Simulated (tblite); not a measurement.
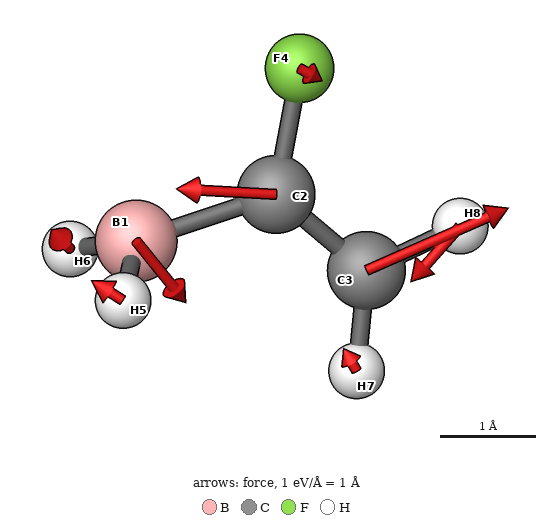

Starting geometry of C$_{2}$H$_{4}$BF with the computed forces as red arrows. Style: ball-and-stick. Shown at a tilt.

Theory: GFN2-xTB geometry optimisation, gas phase in tblite 0.8.0. 

> Is this structure relaxed? If not, where do the atoms go?

It isn't relaxed: the largest force vector, on C3, is 1.65 eV/Å. The final displacements have little in common with the starting forces (cosine between the two patterns 0.14). The energy falls by 8.87 kcal/mol in 58 geometry steps. H6 moves most after the best rigid fit: 1.23 Å. Largest moves by element: H 1.23 Å, F 0.57 Å, C 0.18 Å, B 0.11 Å. Among the contacts that change: B1–C2 1.578 → 1.544 Å, C3–H8 1.105 → 1.079 Å, C2–C3 1.314 → 1.336 Å. Among the angles between lasting bonds that change: C2–C3–H8 116.1° → 122.0°, C2–C3–H7 125.5° → 120.3°, C2–B1–H6 115.3° → 120.0°. Groups turn about B1–C2 by about 85°.

The GFN2-xTB geometry optimisation behind this (8 atoms in its input) took 0.27 s of wall time on one thread of Arm Neoverse N1, with a peak memory of 0.18 GiB. The host was shared with other jobs, which can slow a run.
